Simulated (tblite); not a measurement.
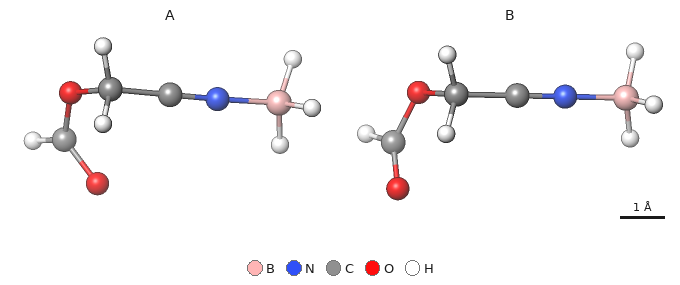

Two geometries of C3H6BNO2, drawn at one scale. One is the start of a relaxation, the other its converged end. A ball-and-stick model, seen from a free direction.

The calculation used GFN2-xTB geometry optimisation, gas phase (tblite 0.8.0). 

> Which one is relaxed?

Structure B is the relaxed one. The energy falls by 0.713 eV in 98 geometry steps. The atom that moves furthest after the best rigid fit is an O atom (1.06 Å). Largest moves by element: O 1.06 Å, H 0.47 Å, C 0.32 Å, B 0.21 Å, N 0.18 Å. Some distances before and after: C–O 1.271 → 1.192 Å, C–O 1.378 → 1.328 Å, C–O 1.391 → 1.435 Å, B–N 1.492 → 1.449 Å. Among the angles between lasting bonds that change: O–C–H 124.0° → 108.2°, O–C–O 117.1° → 126.5°, C–O–C 126.0° → 117.0°. Groups turn about C–O by about 40°.

Cost: the GFN2-xTB geometry optimisation behind this (13 atoms in its input) took 0.38 s of wall time on one thread of Arm Neoverse V2, with a peak memory of 0.18 GiB. The host was shared, so the time is rough.
